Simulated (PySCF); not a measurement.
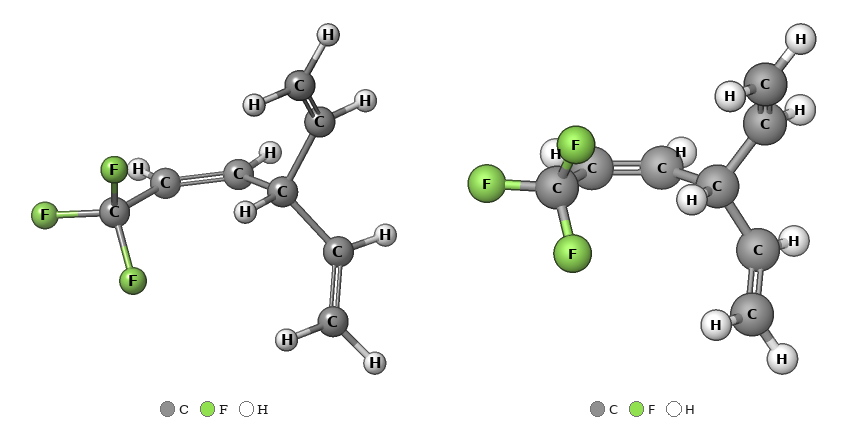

The same structure drawn twice, from different directions.

The geometry was computed by an optimisation with PBE0-D3(BJ)/def2-SVP. No frequency run is at hand to confirm it as a minimum.

Q: Count the atoms of each element.

A: C8H9F3, 20 atoms: 8 carbon, 9 hydrogen and 3 fluorine.

Q: How many bonds of each kind are drawn?

A: 9 C–H, 7 C–C, 3 C–F.

Q: Write the SMILES.

A: C=CC(C=C)/C=C\C(F)(F)F

Q: Name some functional groups or characteristic bonds that it holds.

A: Among them: alkene, C–F bond.

Time and hardware: the PBE0-D3(BJ)/def2-SVP geometry optimisation behind this (20 atoms in its input) took 5 min of wall time on one thread of Intel Xeon Platinum 8375C, with a peak memory of 0.9 GiB. The host was shared with other jobs.
